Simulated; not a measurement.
# BeZn2P2 (built on the sites of a database entry of CaZn2P2): phonons and vibrational spectra

Aim: the vibrations of BeZn2P2 (built on the sites of a database entry of CaZn2P2), their spectra, and whether the structure is stable.

Main program and level: unnamed code; DFT PBEsol, scalar-relativistic, plane waves, PAW.

The structure was built from a prototype and need not be the compound's stable phase.

## Step 1: Set-up

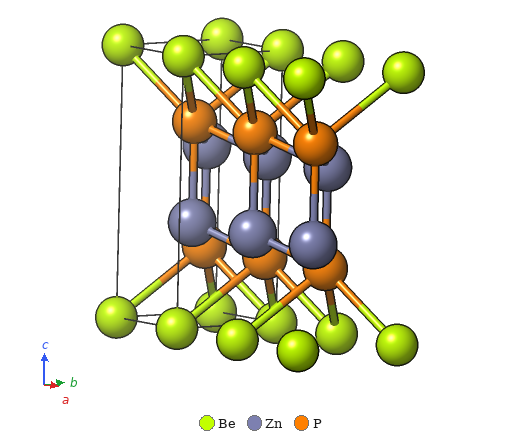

Start, viewed slightly off an axis; beryllium green, zinc blue, phosphorus orange. 3×1×1 cells are drawn. Bonds to atoms that aren't drawn are left out. Some periodic images of atoms are drawn too.

## Step 2: Coarse relaxation

A rough relaxation comes first, because large forces or stress need no tight tolerances yet.

The input, input.yaml:

```yaml
crystal:
  lattice:
    - [3.53005, 0.0, 0.0]
    - [-1.76502, 3.05711, 0.0]
    - [0.0, 0.0, 5.97608]
  atoms:
    - { symbol: Be, position: [0.0, 0.0, 0.0] }
    - { symbol: Zn, position: [0.3333333333, 0.6666666667, 0.6318] }
    - { symbol: Zn, position: [0.6666666667, 0.3333333333, 0.3682] }
    - { symbol: P, position: [0.3333333333, 0.6666666667, 0.2606] }
    - { symbol: P, position: [0.6666666667, 0.3333333333, 0.7394] }
kpoints:
  mp_grid: { grid: [6, 6, 4] }
hamiltonian:
  xc: pbesol
scf:
  occupations: { method: gaussian, width: 0.1 }
output:
  forces: true
  stress: true
  eigenvalues: true
relax:
  adjacent_minimum: "off"
  f_tol: 0.05
  max_steps: 80
  cell: { stress_tol: 0.5 }
```

On the command line:

```console
$ dft run input.yaml --threads 8 --pin off --max-ram 14336MiB --backend cpu --events-out ev --progress --plain --runs-dir out
```

Numbers of over 12 decimals in the logs are rounded to 6 here.

The program printed:

```text
The last accepted step is kept in <dir> (removed where the run ends without a failure and the disk answers)
Engine: dft, aarch64-unknown-linux-gnu
Pseudopotentials: kind: paw
Pseudopotential: Be, paw, valence charge 2, recommended cutoff 420 eV (normal), Be.paw
Pseudopotential: Zn, paw, valence charge 12, recommended cutoff 420 eV (normal), Zn.paw
[...]
cell:  # Å, volume = 73.5972 Å³
    - [3.736778, -3.0558079122459677e-6, 0]
    - [-1.868386, 3.236146, 0]
    - [0, 0, 6.086057]
  atoms:
    - { symbol: Be, position: [0, 0, 9.288890247663656e-19] }
    - { symbol: Zn, position: [0.333333, 0.666667, 0.623752] }
    - { symbol: Zn, position: [0.666667, 0.333333, 0.376248] }
    - { symbol: P, position: [0.333333, 0.666667, 0.206601] }
    - { symbol: P, position: [0.666667, 0.333333, 0.793399] }
[key lines of the parts left out:]
SCF converged after 6 iterations
Free energy (F): -8132.056727 eV
Fermi energy:    9.301584 eV
P = ⅓ Tr σ = -0.2822 GPa (-2.822 kbar)
```

Wall time 3 s (8 threads of Arm Neoverse V2, shared host); peak memory 0.43 GiB.

The steps of the relaxation:

```csv
step,energy less that of the first step (eV),largest force component (eV/Å),pressure (GPa),volume (Å³)
1,0.0000,5.3007,34.69,64.49
2,-1.7501,1.9192,15.64,67.00
3,-2.2647,0.7741,3.33,72.23
4,-2.3414,0.1833,-0.25,73.78
5,-2.3465,0.0297,-0.37,73.60
6*,-2.3550,0.0252,-0.28,73.60
```

Relaxation steps marked * repeat the geometry before them on a plane-wave basis chosen anew for their cell, so energy and pressure can jump there.

The run keeps the 12 symmetry operations that it works with, so distortions that break them were not tested.

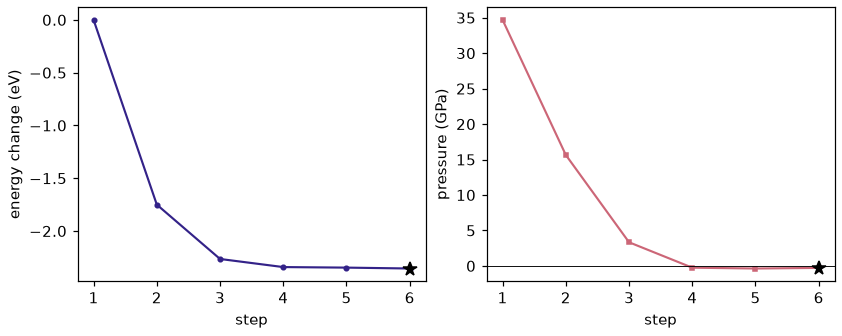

Energy and pressure along the relaxation. Stars mark steps on a basis chosen anew.

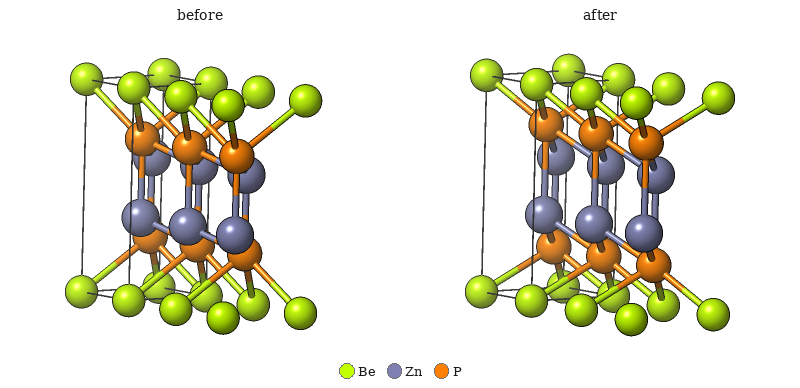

The structure before and after the relaxation, drawn at the same scale. Bonds to atoms that aren't drawn are left out.

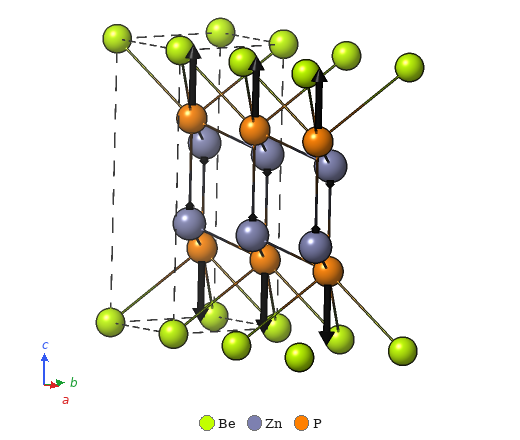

Displacements in the relaxation, exaggerated, measured against the changing cell; the longest in the cell stands for 0.33 Å. Bonds to atoms that aren't drawn are left out. 3×1×1 cells are drawn. Some periodic images of atoms are drawn too.

| conventional cell, symmetrised | before | after | change |
| --- | --- | --- | --- |
| a (Å) | 3.530 | 3.737 | +5.9 % |
| b (Å) | 3.530 | 3.737 | +5.9 % |
| c (Å) | 5.976 | 6.086 | +1.8 % |
| volume (Å³/atom) | 12.90 | 14.72 | +14.1 % |

The atoms that moved most (Å, as changes of fractional coordinates times the final cell):

```
atom     dx     dy      dz  length
  P4  0.000  0.000  -0.329   0.329
  P5  0.000  0.000   0.329   0.329
 Zn2  0.000  0.000  -0.049   0.049
 Zn3  0.000  0.000   0.049   0.049
```

Final coordinates:

```xyz
5
Lattice="3.7368 0.0000 0.0000 -1.8684 3.2361 0.0000 0.0000 0.0000 6.0861" Properties=species:S:1:pos:R:3 pbc="T T T"
Be    0.0000    0.0000    0.0000
Zn    0.0000    2.1574    3.7962
Zn    1.8684    1.0787    2.2899
P     0.0000    2.1574    1.2574
P     1.8684    1.0787    4.8287
```

This step gave:

```yaml
pressure: -0.2822 GPa
volume_per_atom: 14.72 Å³
gap_on_the_k_mesh: 0 eV
```

In this step the volume went from 12.90 to 14.72 Å³/atom.

## Step 3: Relaxation

The cell and atoms are relaxed, since residual forces and stress would shift the frequencies.

The input, input.yaml:

```yaml
crystal:
  lattice:
    - [3.7367781898, -3.0558e-06, 0.0]
    - [-1.8683864485, 3.2361463686, 0.0]
    - [0.0, 0.0, 6.086056761]
  atoms:
    - { symbol: Be, position: [0.0, 0.0, 0.0] }
    - { symbol: Zn, position: [0.3333333333, 0.6666666667, 0.6237518436] }
    - { symbol: Zn, position: [0.6666666667, 0.3333333333, 0.3762481564] }
    - { symbol: P, position: [0.3333333333, 0.6666666667, 0.2066014673] }
    - { symbol: P, position: [0.6666666667, 0.3333333333, 0.7933985327] }
kpoints:
  mp_grid: { grid: [9, 9, 6] }
hamiltonian:
  xc: pbesol
scf:
  occupations: { method: gaussian, width: 0.1 }
output:
  forces: true
  stress: true
  eigenvalues: true
relax:
  adjacent_minimum: "off"
  f_tol: 0.005
  max_steps: 80
  cell: { stress_tol: 0.05 }
```

The program printed:

```text
[...]
Crystal: 5 atoms, lattice volume = 73.597 Å³
Basis set: ecut = 420 eV, 1437 PW (Γ), exchange–correlation on 50×50×90 points (8 copies of the dense FFT grid, shifted against one another)
Bands: 23, of which v1, the nominal top of the filled ones, is band 18 counted from 1 (17 counted from 0)
Symmetry: 12 space group operations
[...]
k-points: 62 of 486
[...]
cell:  # Å, volume = 73.4371 Å³
    - [3.732357, -3.0521844246691793e-6, 1.374010653434105e-19]
    - [-1.866176, 3.232318, -2.7480193607119816e-19]
    - [2.2378355251011476e-19, -3.876048488501982e-19, 6.087210]
  atoms:
    - { symbol: Be, position: [0, 0, 0] }
    - { symbol: Zn, position: [0.333333, 0.666667, 0.623993] }
    - { symbol: Zn, position: [0.666667, 0.333333, 0.376007] }
    - { symbol: P, position: [0.333333, 0.666667, 0.206779] }
    - { symbol: P, position: [0.666667, 0.333333, 0.793221] }
[key lines of the parts left out:]
SCF converged after 5 iterations
Free energy (F): -8132.090776 eV
Fermi energy:    9.383684 eV
P = ⅓ Tr σ = -0.0094 GPa (-0.094 kbar)
```

The job ended after 5.4 s (8 threads; peak memory 0.5 GiB).

Relaxation path:

| step | energy less that of the first step (eV) | largest force component (eV/Å) | pressure (GPa) | volume (Å³) |
| --- | --- | --- | --- | --- |
| 1 | 0.0000 | 0.0228 | -0.25 | 73.60 |
| 2 | -0.0002 | 0.0152 | -0.10 | 73.50 |
| 3 | -0.0003 | 0.0093 | 0.08 | 73.35 |
| 4 | -0.0003 | 0.0070 | 0.02 | 73.42 |
| 5 | -0.0003 | 0.0044 | -0.01 | 73.44 |
| 6* | -0.0002 | 0.0044 | -0.01 | 73.44 |

Relaxation steps marked * repeat the geometry before them on a plane-wave basis chosen anew for their cell, so energy and pressure can jump there.

Forces are held to the 12 operations that the run works with; a distortion that breaks them can't arise in this run.

| conventional cell, symmetrised | before | after | change |
| --- | --- | --- | --- |
| a (Å) | 3.737 | 3.732 | -0.1 % |
| b (Å) | 3.737 | 3.732 | -0.1 % |
| c (Å) | 6.086 | 6.087 | +0.0 % |
| volume (Å³/atom) | 14.72 | 14.69 | -0.2 % |

This step gave:

| Item | Value |
| --- | --- |
| pressure | -0.009384 GPa |
| volume per atom | 14.69 Å³ |

In this step the volume went from 14.72 to 14.69 Å³/atom.

## Step 4: Tight relaxation

Phonons need a cell at rest on their own settings, so the relaxation is repeated with tight tolerances on forces and stress on the k mesh and occupations of the first response run.

The input, input.yaml:

```yaml
crystal:
  lattice:
    - [3.7323571941, -3.0522e-06, 0.0]
    - [-1.8661759538, 3.2323176722, 0.0]
    - [0.0, 0.0, 6.0872102074]
  atoms:
    - { symbol: Be, position: [0.0, 0.0, 0.0] }
    - { symbol: Zn, position: [0.3333333333, 0.6666666667, 0.6239930623] }
    - { symbol: Zn, position: [0.6666666667, 0.3333333333, 0.3760069377] }
    - { symbol: P, position: [0.3333333333, 0.6666666667, 0.206779415] }
    - { symbol: P, position: [0.6666666667, 0.3333333333, 0.793220585] }
kpoints:
  mp_grid: { grid: [9, 9, 6] }
hamiltonian:
  xc: pbesol
scf:
  occupations: { method: methfessel_paxton, width: 0.15 }
output:
  forces: true
  stress: true
  eigenvalues: true
relax:
  adjacent_minimum: "off"
  f_tol: 0.001
  max_steps: 60
  cell: { stress_tol: 0.01 }
```

The program printed:

```text
[...]
Crystal: 5 atoms, lattice volume = 73.437 Å³
Basis set: ecut = 420 eV, 1437 PW (Γ), exchange–correlation on 50×50×90 points (8 copies of the dense FFT grid, shifted against one another)
Bands: 23, of which v1, the nominal top of the filled ones, is band 18 counted from 1 (17 counted from 0)
Symmetry: 12 space group operations
[...]
k-points: 62 of 486
[...]
cell:  # Å, volume = 73.4430 Å³
    - [3.732744, -3.0524971939095235e-6, 0]
    - [-1.866369, 3.232652, 0]
    - [0, 0, 6.086439]
  atoms:
    - { symbol: Be, position: [0, 0, 0] }
    - { symbol: Zn, position: [0.333333, 0.666667, 0.624077] }
    - { symbol: Zn, position: [0.666667, 0.333333, 0.375923] }
    - { symbol: P, position: [0.333333, 0.666667, 0.206929] }
    - { symbol: P, position: [0.666667, 0.333333, 0.793071] }
[key lines of the parts left out:]
SCF converged after 6 iterations
Free energy (F): -8132.088942 eV
Fermi energy:    9.384908 eV
P = ⅓ Tr σ = 0.0003 GPa (0.003 kbar)
```

Wall time 5.3 s (8 threads); peak memory 0.49 GiB; 32 s of CPU time.

Little changed from the start: no atom moved by 0.005 Å and no cell edge by 0.1 %.

This step gave:

```yaml
pressure: 3.07e-4 GPa
```

The largest force component left is 0.48 meV/Å and the pressure is 0.000 GPa, within the tolerances set. The cell now holds 14.69 Å³/atom.

## Step 5: Zone-centre response

The zone centre comes first: it holds the modes that light can see, as far as symmetry allows. No field response is asked, since the mesh shows no gap.

The input, input.yaml:

```yaml
crystal:
  lattice:
    - [3.7327437306, -3.0525e-06, 0.0]
    - [-1.8663692218, 3.2326524228, 0.0]
    - [0.0, 0.0, 6.0864390006]
  atoms:
    - { symbol: Be, position: [0.0, 0.0, 0.0] }
    - { symbol: Zn, position: [0.3333333333, 0.6666666667, 0.6240765723] }
    - { symbol: Zn, position: [0.6666666667, 0.3333333333, 0.3759234277] }
    - { symbol: P, position: [0.3333333333, 0.6666666667, 0.2069294324] }
    - { symbol: P, position: [0.6666666667, 0.3333333333, 0.7930705676] }
kpoints:
  mp_grid: { grid: [9, 9, 6] }
hamiltonian:
  xc: pbesol
scf:
  occupations: { method: methfessel_paxton, width: 0.15 }
output:
  eigenvalues: true
phonons:
  method: dfpt
```

The program printed:

```text
[...]
Crystal: 5 atoms, lattice volume = 73.443 Å³
Basis set: ecut = 420 eV, 1437 PW (Γ), exchange–correlation on 50×50×90 points (8 copies of the dense FFT grid, shifted against one another)
Bands: 23, of which v1, the nominal top of the filled ones, is band 18 counted from 1 (17 counted from 0)
Symmetry: 12 space group operations
k-points: 140 of 486 (irreducible under 2 space group operations, time reversal used)
[...]
SCF iter   1: F=—  HF=-8132.092070 eV  |F-HF|=—  |Δ(HF+E_count)|=         —  Δρ=4.09e-3  dr2=1.05e-2  ethr=1.77e-3  ⟨swp⟩=6.3  Hψ=17569  notcnv=0
[...]
SCF iter  11: F=-8132.088942 eV  HF=-8132.088942 eV  |F-HF|=0.00e0  |Δ(HF+E_count)|=    0.00e0  S|Δr|=    0.00e0  Δρ=4.26e-8  dr2=1.49e-12  ethr=1.00e-12  ⟨swp⟩=9.2  Hψ=17279  notcnv=0
SCF 1 converged in 11 iterations: F = -8132.088942 eV  dr2 = 1.49e-12
[...]
DFPT response loops at Γ: preconditioner auto → Kerker (q_TF=auto, 2.423 Å⁻¹) (partly filled bands, converged f_vac=0.000); β = 1.00, the filter's whole step (`scf.mixing.beta` (0.50) is not read by the response loops under this deck's `scf.mixing.preconditioner`; to damp them name `kerker` or `kerker_dos`, under which they read `scf.mixing.beta`, and type it under 1.00, their step now; both keys bind the ground state too); Broyden in place of MSR1
SCF converged after 11 iterations
[...]
Free energy (F): -8132.088942 eV
[...]
Internal energy: -8132.089842 eV  (E = F + TS)
E sigma→0 (E₀):  -8132.089167 eV
Entropy (-TS):   0.000901 eV (0.180 meV/atom)
Fermi energy:    9.384908 eV
[...]
--- Band table (eV; the first three rows and the last of 140) ---
  k-point 0: bands = [... 14 lower, 8.4537, 9.1038, 9.1038, 9.5075, 11.1626, 11.2260, 12.5679, 12.5679, ... 1 higher]
  k-point 1: bands = [... 14 lower, 8.5128, 8.5847, 9.1009, 9.1009, 11.1315, 11.9901, 12.2146, 12.2146, ... 1 higher]
  k-point 2: bands = [... 14 lower, 8.6542, 8.6542, 9.0809, 9.0809, 11.2766, 11.6997, 11.6997, 12.3210, ... 1 higher]
  k-point 139: bands = [... 14 lower, 5.4345, 5.8197, 7.1326, 7.4242, 11.3530, 11.5338, 12.6430, 13.4638, ... 1 higher]
--- Phonons (Γ-DFPT): 6 representative perturbations + reference, on 140 of 486 k-points (Σ response iterations 21) ---
  k mesh reduced under 2 symmetry operations, with k and −k counted as one. Each operation leaves every solved perturbation unchanged. A smaller set is not used because it would not reduce the number of displacements times k-points to solve
  ASR residual: 1.056e-4 → 0.000e0 eV/Å²; symmetrization residual: 1.633e-4 eV/Å²
  ASR residual per site (eV/Å²): 1.06e-4 7.63e-6 7.63e-6 2.32e-6 2.32e-6
  Γ frequencies (cm⁻¹): -155.73 -155.73 0.00 0.00 0.00 88.57 88.57 104.84 166.64 220.14 220.14 225.79 225.79 287.16 293.81
  non-analytic LO–TO correction: not included (Born effective charges unavailable; polar crystals: no LO–TO splitting at Γ)
```

Elapsed: 23 s, on 8 threads; peak memory 1.2 GiB; 2.6 min of CPU time.

Reading the cycles: dr2 is the Hartree energy of the density residual (eV), the measure of convergence; HF is the Harris–Foulkes estimate of the energy, which meets the free energy F at convergence.

This step gave:

| Item | Value |
| --- | --- |
| sum-rule residual before enforcement | 1.06e-4 eV/Å² |
| point group | -3m |
| highest optical mode at the zone centre (no LO-TO term) | 293.8 cm⁻¹ |
| lowest optical zone-centre mode | -155.7 cm⁻¹ |

Patterns of degenerate modes are one choice out of their space. Modes at Γ, with each element's share of the kinetic energy (negative means imaginary):

```csv
mode,frequency (cm⁻¹),symmetry,Be %,Zn %,P %
1,-155.7,Eu,89,0,11
2,-155.7,Eu,89,0,11
3,0.0,acoustic,4,65,31
4,0.0,acoustic,4,65,31
5,0.0,acoustic,4,65,31
6,88.6,Eg,0,45,55
7,88.6,Eg,0,45,55
8,104.8,A2u,36,12,53
9,166.6,A1g,0,99,1
10,220.1,Eg,0,55,45
11,220.1,Eg,0,55,45
12,225.8,Eu,6,35,59
13,225.8,Eu,6,35,59
14,287.2,A1g,0,1,99
15,293.8,A2u,60,23,17
```

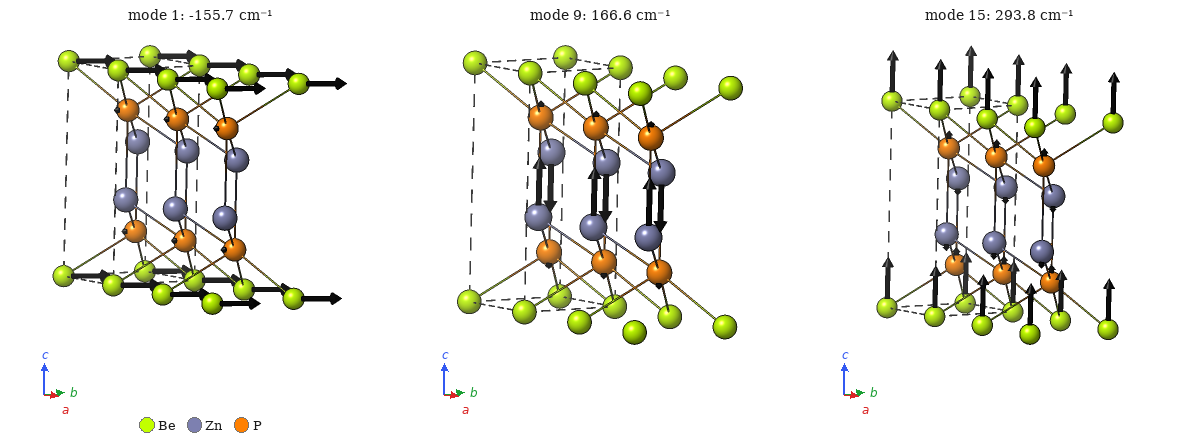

Displacement patterns of modes 1, 9 and 15 at Γ; arrows are exaggerated. Bonds to atoms that aren't drawn are left out. 3×1×1 cells are drawn. Some periodic images of atoms are drawn too.

Before it was imposed, the acoustic sum rule was missed by 1.1e-4 eV/Å². Small misses are needed for a sound result but don't prove that mesh and cutoff are converged. The lowest optical mode is imaginary, 155.7i cm⁻¹, so the energy falls along it.

[end of part 1 of 3]

[Logs are printed without paths, hosts, clocks, repeated set-up lines and the standing remarks that a program may print on its own settings, such as how far it seeks lower states.]

[Hosts, paths, dates, database ids (printed as entryN), source tags and the programs' standing remarks are cut or masked in the printed files.]
